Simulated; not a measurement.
# Si3GeO8: the cell at several levels of theory, part 3 of 3

The system is Si3GeO8 in the tetragonal host structure, a generated structure that needn't be the ground state.

Plane waves. The steps go on from the part before.

**4. Relaxing with PBEsol**

It starts from the cell of step 2.

Contents of input.yaml:

```yaml
crystal:
  lattice:
    - [3.447150008, 0.0, 0.0]
    - [0.0, 5.5605636218, 0.0]
    - [0.0, 0.0, 6.9446778276]
  atoms:
    - { symbol: Ge, position: [0.5, 0.0, 0.5735297926] }
    - { symbol: Si, position: [0.0, 0.7474021205, -0.091141756] }
    - { symbol: O, position: [0.5, 0.7273114862, 0.4494976386] }
    - { symbol: O, position: [0.0, 0.0, 0.0388196051] }
    - { symbol: O, position: [0.0, 0.0, 0.6847592141] }
    - { symbol: O, position: [0.5, 0.7374084868, 0.8258187438] }
    - { symbol: Si, position: [0.5, 0.5, 0.608348184] }
    - { symbol: Si, position: [0.0, 0.2525978795, -0.091141756] }
    - { symbol: O, position: [0.5, 0.2726885138, 0.4494976386] }
    - { symbol: O, position: [0.0, 0.5, 0.0437059274] }
    - { symbol: O, position: [0.0, 0.5, 0.682488024] }
    - { symbol: O, position: [0.5, 0.2625915132, 0.8258187438] }
kpoints:
  mp_grid: { grid: [6, 4, 4] }
hamiltonian:
  xc: pbesol
scf:
  occupations: { method: fermi_dirac, width: 0.02 }
relax:
  f_tol: 0.005
  cell: {}
output:
  write_density: true
  write_potential: true
  elf: true
  volumetric_format: npy
```

Standard output:

```text
Engine: dft, x86_64-unknown-linux-gnu
Pseudopotentials: kind: paw
Pseudopotential: Ge, paw, valence charge 14, recommended cutoff 420 eV (normal), Ge.paw
Pseudopotential: Si, paw, valence charge 4, recommended cutoff 420 eV (normal), Si.paw
Pseudopotential: O, paw, valence charge 6, recommended cutoff 420 eV (normal), O.paw
Functional definition: PBEsol
  exchange = pbesol_x
  correlation = pbesol_c
Crystal: 12 atoms, lattice volume = 133.116 Å³
Basis set: ecut = 420 eV, 2579 PW (Γ), exchange–correlation on 48×80×96 points (8 copies of the dense FFT grid, shifted against one another)
Bands: 49, of which v1, the nominal top of the filled ones, is band 37 counted from 1 (36 counted from 0)
Symmetry: 4 space group operations
Space group: Pmm2 (ITA 25), of the structure as read, at distance tolerance 5.1e-5 Å
k-points: 36 of 96 (time reversal used)
Non-local potential: Ge, projectors of the file, l = 0: 2, l = 1: 2, l = 2: 3, l = 3: 1
Non-local potential: Si, projectors of the file, l = 0: 2, l = 1: 2, l = 2: 2
Non-local potential: O, projectors of the file, l = 0: 2, l = 1: 2, l = 2: 1
PAW form: soft (Blöchl's): semilocal exchange-correlation on the pseudo side does not see the compensation charge
PAW frozen core: Ge, regenerated for the run's functional, and the local potential with it (the file was generated under x = pbe(κ = 0.804, μ = 0.2195149727645171), c = pbe(β = 0.06672455060314922))
PAW frozen core: Si, regenerated for the run's functional, and the local potential with it (the file was generated under x = pbe(κ = 0.804, μ = 0.2195149727645171), c = pbe(β = 0.06672455060314922))
PAW frozen core: O, regenerated for the run's functional, and the local potential with it (the file was generated under x = pbe(κ = 0.804, μ = 0.2195149727645171), c = pbe(β = 0.06672455060314922))
PAW one-centre angular grid: Ge, 590 points (default); XC on 64 Gauss nodes
PAW one-centre angular grid: Si, 110 points (default); XC on 64 Gauss nodes
PAW one-centre angular grid: O, 110 points (default); XC on 64 Gauss nodes
Initial density: superposition of atomic densities (neutral atoms: chi_scale 0, normalization atom), corrected by the library's trained network
Initial wavefunctions: pseudopotential atomic-orbital guess
Functional: x = pbesol(κ = 0.804, μ = 0.12345679012345678), c = pbesol(β = 0.046)
SCF iter   1: F=—  HF=-10611.865207 eV  |F-HF|=—  |Δ(HF+E_count)|=         —  Δρ=1.37e-2  dr2=1.91e-1  ethr=1.77e-3  ⟨swp⟩=8.2  Hψ=8585  notcnv=0  defer=45
preconditioner: auto → Resta (q_TF=auto, 2.474 Å⁻¹)  ε∞=3.3  [insulator: Δε(μ)=3.793 eV  Ē_g=18.449 eV  σ=0.020 eV  W_gap=1.00  n_scr=38 (ndim 8)  ℏωp=27.7 eV  f_vac=0.175  D(μ)=0.00/eV (n_scr^D=0)  ε∞_Penn≈3.3]
SCF iter   2: F=—  HF=-10611.809315 eV  |F-HF|=—  |Δ(HF+E_count)|=   5.59e-2  Δρ=2.50e-3  dr2=5.31e-3  ethr=2.58e-4  ⟨swp⟩=2.6  Hψ=3207  notcnv=0  defer=195
SCF iter   3: F=—  HF=-10611.809102 eV  |F-HF|=—  |Δ(HF+E_count)|=   2.13e-4  Δρ=1.13e-3  dr2=1.74e-3  ethr=7.17e-6  ⟨swp⟩=2.6  Hψ=3023  notcnv=0  defer=195
SCF iter   4: F=—  HF=-10611.809115 eV  |F-HF|=—  |Δ(HF+E_count)|=   1.31e-5  Δρ=6.38e-4  dr2=4.22e-4  ethr=2.35e-6  ⟨swp⟩=2.0  Hψ=2470  notcnv=0  defer=195
SCF iter   5: F=—  HF=-10611.809081 eV  |F-HF|=—  |Δ(HF+E_count)|=   3.35e-5  Δρ=1.39e-4  dr2=2.26e-5  ethr=5.71e-7  ⟨swp⟩=2.0  Hψ=2434  notcnv=0  defer=195
SCF iter   6: F=—  HF=-10611.809011 eV  |F-HF|=—  |Δ(HF+E_count)|=   7.02e-5  Δρ=6.31e-5  dr2=4.76e-6  ethr=3.05e-8  ⟨swp⟩=2.0  Hψ=2896  notcnv=0  defer=195
SCF iter   7: F=—  HF=-10611.809016 eV  |F-HF|=—  |Δ(HF+E_count)|=   4.84e-6  Δρ=1.93e-5  dr2=4.64e-7  ethr=6.43e-9  ⟨swp⟩=2.0  Hψ=2901  notcnv=0  defer=195
SCF iter   8: F=—  HF=-10611.809017 eV  |F-HF|=—  |Δ(HF+E_count)|=   6.70e-7  Δρ=1.17e-5  dr2=1.56e-7  ethr=1.35e-10  ⟨swp⟩=10.8  Hψ=14862  notcnv=0
SCF iter   9: F=-10611.809017 eV  HF=-10611.809017 eV  |F-HF|=9.00e-9  |Δ(HF+E_count)|=   5.31e-8  Δρ=2.55e-6  dr2=7.69e-9  ethr=1.35e-10  ⟨swp⟩=10.0  Hψ=12350  notcnv=0
SCF 1 converged in 9 iterations: F = -10611.809017 eV  dr2 = 7.69e-9
  Residual-converged pass: ⟨swp⟩=1.0  Hψ=1908  notcnv=0  max |occ|·‖R‖ = 7.0e-9 eV (tolerance 1.0e-8 eV)  dr2=7.69e-9  dr2_onsite=9.86e-10  max |Δocc| = 0.0e0
relax step   1: F+E_penalty+E_count = -10611.80901659 eV  Δ(F+E_penalty+E_count) = +0.000e0 eV  max|allowed force component| = 2.824e-1 eV/Å  Δτ_max = 0.0000 Å  P = -4.422 GPa  Ω = 133.116 Å³  (9 SCF iters, dr2 threshold 1.00e-7 eV, accepted)
[... from here on, the SCF cycles and remarks between the steps are left out ...]
relax step   2: F+E_penalty+E_count = -10611.85319755 eV  Δ(F+E_penalty+E_count) = -4.418e-2 eV  max|allowed force component| = 1.603e-1 eV/Å  Δτ_max = 0.0180 Å  P = -2.243 GPa  Ω = 130.669 Å³  energy of the carried Pulay correction = +1.168e-2 eV  (6 SCF iters, dr2 threshold 1.20e-6 eV, accepted)
relax step   3: F+E_penalty+E_count = -10611.87603836 eV  Δ(F+E_penalty+E_count) = -2.284e-2 eV  max|allowed force component| = 3.128e-2 eV/Å  Δτ_max = 0.0156 Å  P = +0.137 GPa  Ω = 128.304 Å³  energy of the carried Pulay correction = +2.317e-2 eV  (6 SCF iters, dr2 threshold 1.20e-6 eV, accepted)
relax step   4: F+E_penalty+E_count = -10611.87562603 eV  Δ(F+E_penalty+E_count) = +4.123e-4 eV  max|allowed force component| = 3.382e-2 eV/Å  Δτ_max = 0.0023 Å  P = +0.078 GPa  Ω = 128.465 Å³  energy of the carried Pulay correction = +2.238e-2 eV  (4 SCF iters, dr2 threshold 5.85e-7 eV, accepted)
relax step   5: F+E_penalty+E_count = -10611.87493601 eV  Δ(F+E_penalty+E_count) = +6.900e-4 eV  max|allowed force component| = 2.688e-2 eV/Å  Δτ_max = 0.0054 Å  P = -0.006 GPa  Ω = 128.740 Å³  energy of the carried Pulay correction = +2.104e-2 eV  (6 SCF iters, dr2 threshold 2.26e-7 eV, accepted)
relax step   6: F+E_penalty+E_count = -10611.87502281 eV  Δ(F+E_penalty+E_count) = -8.680e-5 eV  max|allowed force component| = 1.449e-2 eV/Å  Δτ_max = 0.0013 Å  P = -0.005 GPa  Ω = 128.741 Å³  energy of the carried Pulay correction = +2.103e-2 eV  (6 SCF iters, dr2 threshold 4.51e-8 eV, accepted)
relax step   7: F+E_penalty+E_count = -10611.87461789 eV  Δ(F+E_penalty+E_count) = +4.049e-4 eV  max|allowed force component| = 5.397e-3 eV/Å  Δτ_max = 0.0016 Å  P = +0.006 GPa  Ω = 128.827 Å³  energy of the carried Pulay correction = +2.061e-2 eV  (6 SCF iters, dr2 threshold 1.31e-8 eV, accepted)
relax step   8: F+E_penalty+E_count = -10611.87486392 eV  Δ(F+E_penalty+E_count) = -2.460e-4 eV  max|allowed force component| = 1.464e-3 eV/Å  Δτ_max = 0.0009 Å  P = -0.001 GPa  Ω = 128.778 Å³  energy of the carried Pulay correction = +2.085e-2 eV  (6 SCF iters, dr2 threshold 1.82e-9 eV, accepted)
relax step   9: F+E_penalty+E_count = -10611.85787740 eV  Δ(F+E_penalty+E_count) = +1.699e-2 eV  max|allowed force component| = 1.675e-3 eV/Å  Δτ_max = 0.0000 Å  P = -0.244 GPa  Ω = 128.778 Å³  stress off target by 3.09e-1 GPa  SCF on the basis re-selected at this cell (its energy is not comparable with the rows above)  (7 SCF iters)
relax step  10: F+E_penalty+E_count = -10611.86927083 eV  Δ(F+E_penalty+E_count) = -1.139e-2 eV  max|allowed force component| = 3.535e-2 eV/Å  Δτ_max = 0.0301 Å  P = -0.028 GPa  Ω = 126.928 Å³  energy of the carried Pulay correction = +9.013e-3 eV  (7 SCF iters, dr2 threshold 2.39e-7 eV, accepted)
relax step  11: F+E_penalty+E_count = -10611.87634123 eV  Δ(F+E_penalty+E_count) = -7.070e-3 eV  max|allowed force component| = 6.188e-2 eV/Å  Δτ_max = 0.0264 Å  P = -0.136 GPa  Ω = 125.518 Å³  energy of the carried Pulay correction = +1.568e-2 eV  (8 SCF iters, dr2 threshold 7.81e-8 eV, accepted)
relax step  12: F+E_penalty+E_count = -10611.87828661 eV  Δ(F+E_penalty+E_count) = -1.945e-3 eV  max|allowed force component| = 5.694e-2 eV/Å  Δτ_max = 0.0057 Å  P = +0.178 GPa  Ω = 125.120 Å³  energy of the carried Pulay correction = +1.740e-2 eV  (6 SCF iters, dr2 threshold 8.35e-7 eV, accepted)
relax step  13: F+E_penalty+E_count = -10611.87738187 eV  Δ(F+E_penalty+E_count) = +9.047e-4 eV  max|allowed force component| = 2.357e-2 eV/Å  Δτ_max = 0.0033 Å  P = -0.028 GPa  Ω = 125.370 Å³  energy of the carried Pulay correction = +1.629e-2 eV  (5 SCF iters, dr2 threshold 2.21e-7 eV, accepted)
relax step  14: F+E_penalty+E_count = -10611.87719857 eV  Δ(F+E_penalty+E_count) = +1.833e-4 eV  max|allowed force component| = 4.015e-3 eV/Å  Δτ_max = 0.0011 Å  P = +0.005 GPa  Ω = 125.417 Å³  energy of the carried Pulay correction = +1.608e-2 eV  (5 SCF iters, dr2 threshold 3.47e-8 eV, accepted)
relax step  15: F+E_penalty+E_count = -10611.86378687 eV  Δ(F+E_penalty+E_count) = +1.341e-2 eV  max|allowed force component| = 4.108e-3 eV/Å  Δτ_max = 0.0000 Å  P = -0.098 GPa  Ω = 125.417 Å³  stress off target by 2.46e-1 GPa  SCF on the basis re-selected at this cell (its energy is not comparable with the rows above)  (7 SCF iters)
relax step  16: F+E_penalty+E_count = -10611.87787096 eV  Δ(F+E_penalty+E_count) = -1.408e-2 eV  max|allowed force component| = 3.195e-2 eV/Å  Δτ_max = 0.0457 Å  P = +0.050 GPa  Ω = 122.787 Å³  energy of the carried Pulay correction = +1.277e-2 eV  (8 SCF iters, dr2 threshold 1.52e-7 eV, accepted)
relax step  17: F+E_penalty+E_count = -10611.87557334 eV  Δ(F+E_penalty+E_count) = +2.298e-3 eV  max|allowed force component| = 8.611e-2 eV/Å  Δτ_max = 0.0092 Å  P = -0.197 GPa  Ω = 123.227 Å³  energy of the carried Pulay correction = +1.073e-2 eV  (7 SCF iters, dr2 threshold 9.64e-8 eV, rejected (line search))
relax step  18: F+E_penalty+E_count = -10611.87714569 eV  Δ(F+E_penalty+E_count) = +7.253e-4 eV  max|allowed force component| = 5.142e-3 eV/Å  Δτ_max = 0.0038 Å  P = +0.003 GPa  Ω = 122.991 Å³  energy of the carried Pulay correction = +1.182e-2 eV  (9 SCF iters, accepted)
relax step  19: F+E_penalty+E_count = -10611.87524706 eV  Δ(F+E_penalty+E_count) = +1.899e-3 eV  max|allowed force component| = 4.173e-3 eV/Å  Δτ_max = 0.0081 Å  P = +0.019 GPa  Ω = 123.419 Å³  energy of the carried Pulay correction = +9.834e-3 eV  (8 SCF iters, dr2 threshold 1.65e-9 eV, accepted)
relax step  20: F+E_penalty+E_count = -10611.86686117 eV  Δ(F+E_penalty+E_count) = +8.386e-3 eV  max|allowed force component| = 4.088e-3 eV/Å  Δτ_max = 0.0000 Å  P = -0.020 GPa  Ω = 123.419 Å³  stress off target by 1.24e-1 GPa  SCF on the basis re-selected at this cell (its energy is not comparable with the rows above)  (6 SCF iters)
relax step  21: F+E_penalty+E_count = -10611.87166317 eV  Δ(F+E_penalty+E_count) = -4.802e-3 eV  max|allowed force component| = 1.270e-2 eV/Å  Δτ_max = 0.0157 Å  P = -0.022 GPa  Ω = 122.557 Å³  energy of the carried Pulay correction = +4.368e-3 eV  (8 SCF iters, dr2 threshold 3.83e-8 eV, accepted)
relax step  22: F+E_penalty+E_count = -10611.87208687 eV  Δ(F+E_penalty+E_count) = -4.237e-4 eV  max|allowed force component| = 1.183e-2 eV/Å  Δτ_max = 0.0013 Å  P = +0.031 GPa  Ω = 122.469 Å³  energy of the carried Pulay correction = +4.790e-3 eV  (6 SCF iters, dr2 threshold 1.01e-8 eV, accepted)
relax step  23: F+E_penalty+E_count = -10611.87194255 eV  Δ(F+E_penalty+E_count) = +1.443e-4 eV  max|allowed force component| = 1.718e-2 eV/Å  Δτ_max = 0.0011 Å  P = -0.015 GPa  Ω = 122.499 Å³  energy of the carried Pulay correction = +4.650e-3 eV  (6 SCF iters, dr2 threshold 8.75e-9 eV, rejected (line search))
relax step  24: F+E_penalty+E_count = -10611.87196820 eV  Δ(F+E_penalty+E_count) = +1.187e-4 eV  max|allowed force component| = 2.305e-3 eV/Å  Δτ_max = 0.0004 Å  P = +0.006 GPa  Ω = 122.496 Å³  energy of the carried Pulay correction = +4.665e-3 eV  (8 SCF iters, accepted)
relax step  25: F+E_penalty+E_count = -10611.86740307 eV  Δ(F+E_penalty+E_count) = +4.565e-3 eV  max|allowed force component| = 2.668e-3 eV/Å  Δτ_max = 0.0000 Å  P = -0.008 GPa  Ω = 122.496 Å³  stress off target by 6.48e-2 GPa  SCF on the basis re-selected at this cell (its energy is not comparable with the rows above)  (5 SCF iters)
relax step  26: F+E_penalty+E_count = -10611.86979640 eV  Δ(F+E_penalty+E_count) = -2.393e-3 eV  max|allowed force component| = 4.136e-3 eV/Å  Δτ_max = 0.0080 Å  P = +0.009 GPa  Ω = 122.053 Å³  energy of the carried Pulay correction = +2.295e-3 eV  (8 SCF iters, dr2 threshold 1.05e-8 eV, accepted)
relax step  27: F+E_penalty+E_count = -10611.86757599 eV  Δ(F+E_penalty+E_count) = +2.220e-3 eV  max|allowed force component| = 4.197e-3 eV/Å  Δτ_max = 0.0000 Å  P = +0.002 GPa  Ω = 122.053 Å³  stress off target by 3.35e-2 GPa  SCF on the basis re-selected at this cell (its energy is not comparable with the rows above)  (5 SCF iters)
basis re-selected at this cell: Δ(F+E_penalty+E_count) = +2.220e-3 eV, ΔP = -0.007 GPa vs the last step (what re-selecting the basis moved, of the pressure what is left beyond the Pulay correction that the steps carried, after the strain that the cell walked since its last selection, with what the two solves' SCF thresholds leave and, on support functions, any second-order correction that the steps lacked; it is no measure of the basis error at this ecutwfc). This SCF's stress stands 3.35e-2 GPa from its target on what of the cell is left free (relax.cell.stress_tol is 5.00e-2 GPa) and its largest allowed force component is 4.20e-3 eV/Å (relax.f_tol is 5.00e-3 eV/Å): within both
SCF converged after 5 iterations
Free energy (F): -10611.867576 eV
Harris-Foulkes:  -10611.867576 eV  (|F-HF|=7.28e-12)
Internal energy: -10611.867576 eV  (E = F + TS)
E sigma→0 (E₀):  -10611.867576 eV
Fermi energy:    8.037415 eV
--- Per-component energies (eV) ---
  E_band       = -251.446608
  E_kinetic    = 1670.412587
  E_local      = -6637.395994  (includes V_loc(G=0)·N_el)
  E_nonlocal   = 881.206318
  E_hartree    = 2709.351653
  E_xc         = -828.666886
  E_vxc        = -963.136643  (∫ρ·V_xc dr)
  E_paw        = -4704.773219  (= ΣΔE_a)
  E_vpaw       = -621.256249  (= ΣTr[D̂ρ^β])
  E_aug_tail   = 0.020241  (compensation charges beyond the density's cutoff)
  E_ewald      = -3703.317197
  E_core_change = 1.294921  (= ΣΔE_core)
  E_smearing   = -0.000000  (= −TS)
  E_closure    = 0.000000  (closes the sum)
  Σ components = -10611.867576   (vs F -10611.867576, Δ=0.00e0)
--- Forces (eV/Å), atoms counted from 1 ---
  atom   1  Ge     0.00000000     0.00000000     0.00222232
  atom   2  Si     0.00000000     0.00092500     0.00368728
  atom   3  O     -0.00000000    -0.00105896    -0.00186281
  atom   4  O      0.00000000     0.00000000     0.00019313
  atom   5  O      0.00000000     0.00000000    -0.00338792
  atom   6  O      0.00000000    -0.00266336    -0.00020575
  atom   7  Si     0.00000000     0.00000000     0.00272322
  atom   8  Si     0.00000000    -0.00092500     0.00368728
  atom   9  O     -0.00000000     0.00105896    -0.00186281
  atom  10  O      0.00000000     0.00000000    -0.00419661
  atom  11  O      0.00000000     0.00000000    -0.00078994
  atom  12  O      0.00000000     0.00266336    -0.00020575
  max |Σ_I F_I| component: 1.64e-6 eV/Å
--- Stress (GPa, compression-positive) ---
        0.033498       0.000000       0.000000
        0.000000      -0.002252       0.000000
        0.000000       0.000000      -0.025972
  P = ⅓ Tr σ = 0.0018 GPa (0.018 kbar)
--- Band table (eV; the first three rows and the last of 36) ---
  k-point 0: bands = ["-17.8901", "-17.7938", "-17.6616", "-17.6430", "-17.4974", "-15.1971", "-12.7254", "-12.5364", "-12.3654", "-11.2917", "-11.0105", "-10.7817", "-10.6272", "-1.8801", "-1.6869", "-1.2428", "-0.0294", "0.0396", "0.3103", "0.5712", "0.7245", "1.5900", "1.8554", "1.9186", "3.0243", "3.1740", "3.4382", "3.5527", "3.9788", "4.9033", "4.9155", "5.0519", "5.2686", "5.4610", "5.6057", "5.6089", "5.7243", "10.0208", "11.3715", "12.4021", "12.5747", "13.3636", "15.4661", "16.2488", "16.5371", "16.7925", "17.4257", "18.3083", "18.5537"]
[... 3 lines left out ...]
--- Relaxed structure (22 steps of the walk, 20 accepted, 5 SCFs on fresh bases) ---
  F+E_penalty+E_count = -10611.86757599 eV   max|allowed force component| = 4.197e-3 eV/Å   (the final SCF, on the basis selected at the relaxed cell)
  cell:  # Å, volume = 122.0525 Å³
    - [3.439324831637003, 0.0, 0.0]
    - [0.0, 5.509956297366771, 0.0]
    - [0.0, 0.0, 6.440586711389772]
  atoms:
    - { symbol: Ge, position: [0.5000000000000001, -2.0208929402141148e-20, 0.5636264941206738] }
    - { symbol: Si, position: [-1.1665088742760863e-34, 0.7476315646197697, -0.08219401665287542] }
    - { symbol: O, position: [0.5000000000000001, 0.7279378994647263, 0.42937824394317353] }
    - { symbol: O, position: [2.477058133401979e-35, -2.0208929402141148e-20, 0.05934296274802565] }
    - { symbol: O, position: [2.477058133401979e-35, -2.0208929402141148e-20, 0.6818856659236328] }
    - { symbol: O, position: [0.5000000000000001, 0.7379087663084948, 0.829682862602687] }
    - { symbol: Si, position: [0.5000000000000001, 0.49999999999999994, 0.5998124158258735] }
    - { symbol: Si, position: [-1.1665088742760863e-34, 0.2523684353802302, -0.08219401665287542] }
    - { symbol: O, position: [0.5000000000000001, 0.2720621005352733, 0.42937824394317353] }
    - { symbol: O, position: [2.477058133401979e-35, 0.49999999999999994, 0.06307774202263827] }
    - { symbol: O, position: [2.477058133401979e-35, 0.49999999999999994, 0.6785205395731851] }
    - { symbol: O, position: [0.5000000000000001, 0.2620912336915051, 0.829682862602687] }
```

It took 2.2 min on 1 × NVIDIA H100 80GB HBM3 with 2 threads of AMD EPYC 7R13 (Zen 3), shared host; peak host memory 1.4 GiB.

Step by step:

```tsv
step	energy change (meV/atom)	largest force (eV/Å)	pressure (GPa)	volume (Å³/atom)
1	0.0	0.2824	-4.42	11.093
2	-3.7	0.1603	-2.24	10.889
3	-5.6	0.0313	0.14	10.692
4	-5.6	0.0338	0.08	10.705
5	-5.5	0.0269	-0.01	10.728
6	-5.5	0.0145	0.00	10.728
7	-5.5	0.0054	0.01	10.736
8	-5.5	0.0015	0.00	10.731
9	-4.1	0.0017	-0.24	10.731
10	-5.0	0.0353	-0.03	10.577
11	-5.6	0.0619	-0.14	10.460
12	-5.8	0.0569	0.18	10.427
13	-5.7	0.0236	-0.03	10.448
14	-5.7	0.0040	0.00	10.451
15	-4.6	0.0041	-0.10	10.451
16	-5.7	0.0320	0.05	10.232
17*	-5.5	0.0861	-0.20	10.269
18	-5.7	0.0051	0.00	10.249
19	-5.5	0.0042	0.02	10.285
20	-4.8	0.0041	-0.02	10.285
21	-5.2	0.0127	-0.02	10.213
22	-5.3	0.0118	0.03	10.206
23*	-5.2	0.0172	-0.02	10.208
24	-5.2	0.0023	0.01	10.208
25	-4.9	0.0027	-0.01	10.208
26	-5.1	0.0041	0.01	10.171
27	-4.9	0.0042	0.00	10.171
```

A star marks a trial step that the optimiser took back.

Steps 9, 15, 20, 25, 27 solve the same cell on a plane-wave basis chosen anew, so the energy can jump there without a move.

The table lists every geometry solved, with passes on a fresh basis, whose energies don't compare exactly with the rows above.

|  | before | after | change |
| --- | --- | --- | --- |
| a (Å) | 3.447 | 3.439 | -0.23 % |
| b (Å) | 5.561 | 5.510 | -0.91 % |
| c (Å) | 6.945 | 6.441 | -7.26 % |
| volume (Å³/atom) | 11.093 | 10.171 | -8.31 % |
| shortest distance (Å) | 1.664 | 1.654 | -0.59 % |
| space group | Pmm2 | Pmm2 | same |

**5. Results**

The summary covers parts 1 to 3.

```
 level  a (Å)  b (Å)  c (Å)  volume (Å³/atom)  space group  SCF geometries
   PBE  3.447  5.561  6.945            11.093         Pmm2              63
r2SCAN  3.333  5.585  6.287             9.751         Pmm2              18
PBEsol  3.439  5.510  6.441            10.171         Pmm2              27
```

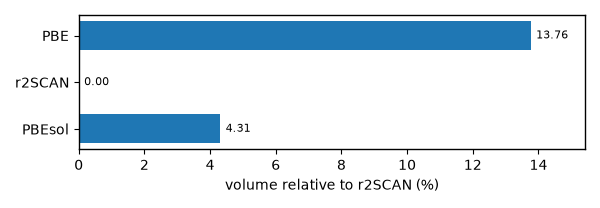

Relaxed volume of each level against r2SCAN.

In words: The first relaxation changed the volume by +76.8 % from the start. r2SCAN gives the smallest cell and PBE the largest; they differ by 13.8 % in volume, a mean of 4.4 % in length. The meshes differ: PBE 8×4×6, r2SCAN 6×4×4, PBEsol 6×4×4.
